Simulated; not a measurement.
## Run report: C₂H₄O, geometry relaxation

C₂H₄O, SMILES CC=O, computed with HSE06/x2c-TZVPall, RKS, sfX2C.

The geometry comes from this level: PBE0-D4/def2-TZVP. Figures and captions count atoms from 1; the log counts them from 0 in places.

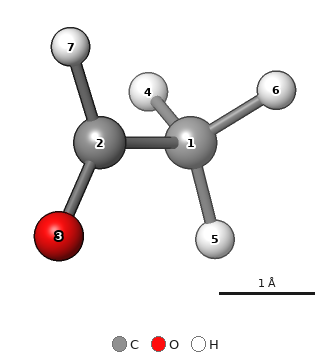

*The starting structure (ball-and-stick view, seen at a tilt; atoms are numbered from 1 in the order of the input).*

Input file
```yaml
crystal:
  periodic: [false, false, false]
  atoms:
    - {symbol: C, position_ang: [-0.499870, 0.318980, -0.256180]}
    - {symbol: C, position_ang: [0.667960, -0.423170, 0.307880]}
    - {symbol: O, position_ang: [1.559240, -0.892950, -0.343730]}
    - {symbol: H, position_ang: [-1.426940, -0.181110, 0.041630]}
    - {symbol: H, position_ang: [-0.436060, 0.378160, -1.341720]}
    - {symbol: H, position_ang: [-0.535360, 1.324010, 0.176110]}
    - {symbol: H, position_ang: [0.671030, -0.523920, 1.416030]}
basis:
  gaussian: {orbitals: x2c-TZVPall.json}
total_charge: 0
hamiltonian: {xc: {name: HSE06}}
relax: {f_tol: 0.002}
```

Launched with:
```bash
dft run run.yaml --threads 1 --pin off --max-ram 3480MiB --events-out events.jsonl --progress --plain --runs-dir runs
```

Log
```
The last accepted step is kept in runs//last_step.txt (removed where the run ends without a failure and the disk answers)
Functional definition: HSE06
  name "HSE06"
  parameter a = 0.25
  parameter omega = 0.11/bohr
  exchange = pbe_x - a*pbe_x_sr(omega) + a*exact_x_sr(omega)
  correlation = pbe_c
687 factors; their error is unknown
88 factors; integrals over basis functions are off by at most 1.9e-7 eV
mean field evaluation 1: about -4178.9252 eV, gradient 5.4e1 eV
mean field evaluation 2: about -4173.7006 eV, gradient 7.4e1 eV
mean field evaluation 4: about -4184.7581 eV, gradient 3.4e0 eV
mean field evaluation 8: about -4184.7799 eV, gradient 1.9e-2 eV
mean field evaluation 16: about -4184.7771 eV, gradient 2.0e-5 eV
mean field -4184.77707674 eV, -153.7877210263 hartree, gradient 2.0e-5 eV, S^2 0.000000; 0 other end points of the search recorded, 0 dependent functions left out
the calculation of the forces begins
reference -4184.77710856 eV, -153.7877221957 hartree; 12, 12 occupied and 105, 105 virtual orbitals, 687 factors
relax step   1: F+E_penalty+E_count = -4184.77707674 eV  Δ(F+E_penalty+E_count) = +0.000e0 eV  max|allowed force component| = 8.008e-3 eV/Å  Δτ_max = 0.0000 Å  (27 SCF iters, accepted)
these checks for a lower state are left out or cut short: starts, cluster_reference, orbital_swaps, neighbouring_geometries, increment
687 factors; their error is unknown
88 factors; integrals over basis functions are off by at most 1.9e-7 eV
mean field -4184.77707835 eV, -153.7877210857 hartree, gradient 7.0e-6 eV, S^2 0.000000; 0 other end points of the search recorded, 0 dependent functions left out
the calculation of the forces begins
reference -4184.77711018 eV, -153.7877222552 hartree; 12, 12 occupied and 105, 105 virtual orbitals, 687 factors
relax step   2: F+E_penalty+E_count = -4184.77707835 eV  Δ(F+E_penalty+E_count) = -1.618e-6 eV  max|allowed force component| = 1.631e-3 eV/Å  Δτ_max = 0.0003 Å  (31 SCF iters, accepted)
687 factors; their error is unknown
88 factors; integrals over basis functions are off by at most 1.9e-7 eV
mean field evaluation 32: about -4178.9260 eV, gradient 5.4e1 eV
mean field -4184.77707835 eV, -153.7877210857 hartree, gradient 7.0e-6 eV, S^2 0.000000; 1 other end points of the search recorded, 0 dependent functions left out
the calculation of the forces begins
reference -4184.77711018 eV, -153.7877222552 hartree; 12, 12 occupied and 105, 105 virtual orbitals, 687 factors
Total energy: -4184.77711018 eV, -153.7877222552 hartree
Relativity: scalar
Atom 0 at    -0.499868     0.318986    -0.256201 Å, force     0.000219    -0.000022    -0.000627 eV/Å
Atom 1 at     0.668055    -0.423202     0.307810 Å, force    -0.000283    -0.000072    -0.001631 eV/Å
Atom 2 at     1.559474    -0.893093    -0.343686 Å, force     0.000925    -0.000461     0.000408 eV/Å
Atom 3 at    -1.427008    -0.181018     0.041671 Å, force    -0.000462    -0.000131     0.000350 eV/Å
Atom 4 at    -0.436154     0.378210    -1.341743 Å, force    -0.000299     0.000205    -0.000095 eV/Å
Atom 5 at    -0.535491     1.324046     0.176118 Å, force    -0.000195     0.000529     0.000376 eV/Å
Atom 6 at     0.670992    -0.523930     1.416051 Å, force     0.000094    -0.000048     0.001219 eV/Å
Dipole moment:    -0.471905     0.259734     0.221813 e Å
```

Trajectory as extended XYZ (Å, eV, eV/Å), 2 frames, from step=1 to step=2
```
7
Properties=species:S:1:pos:R:3:forces:R:3 step=1 energy=-4184.77708
C    -0.4999    0.3190   -0.2562   -0.0003   0.0000  -0.0008
C     0.6680   -0.4232    0.3079   -0.0037   0.0024  -0.0018
O     1.5592   -0.8930   -0.3437    0.0080  -0.0045  -0.0029
H    -1.4269   -0.1811    0.0416   -0.0020   0.0003   0.0007
H    -0.4361    0.3782   -1.3417   -0.0003   0.0002   0.0000
H    -0.5354    1.3240    0.1761   -0.0014   0.0018   0.0009
H     0.6710   -0.5239    1.4160   -0.0003  -0.0002   0.0039
7
Properties=species:S:1:pos:R:3:forces:R:3 step=2 energy=-4184.77708
C    -0.4999    0.3190   -0.2562    0.0002   0.0000  -0.0006
C     0.6681   -0.4232    0.3078   -0.0003  -0.0001  -0.0016
O     1.5595   -0.8931   -0.3437    0.0009  -0.0005   0.0004
H    -1.4270   -0.1810    0.0417   -0.0005  -0.0001   0.0003
H    -0.4362    0.3782   -1.3417   -0.0003   0.0002  -0.0001
H    -0.5355    1.3240    0.1761   -0.0002   0.0005   0.0004
H     0.6710   -0.5239    1.4161    0.0001   0.0000   0.0012
```

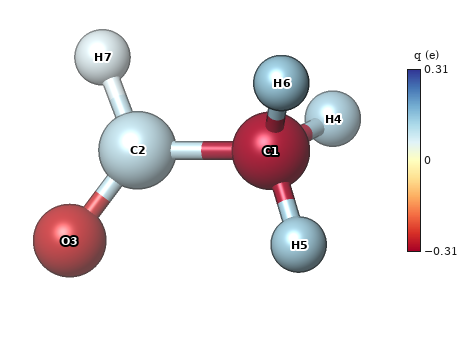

*Mulliken charges, as the colour of each atom (ball-and-stick view, seen at a tilt; atoms are numbered from 1 in the order of the input).*

By element: C −0.30 to +0.10, O −0.27 and H +0.06 to +0.13 e.

Summary

| quantity | value |
| --- | --- |
| outcome | converged |
| total energy | −153.787722 hartree |
| basis functions | 117 |
| largest force | 0.002 eV/Å |
| SCF solution under orbital rotations | stable |
| dipole moment | 2.80 D |
| hardware | 1 thread of Arm Neoverse V1, 24 GiB of memory available, shared host |
| wall time | 9.3 s |
| peak memory | 0.17 GiB |
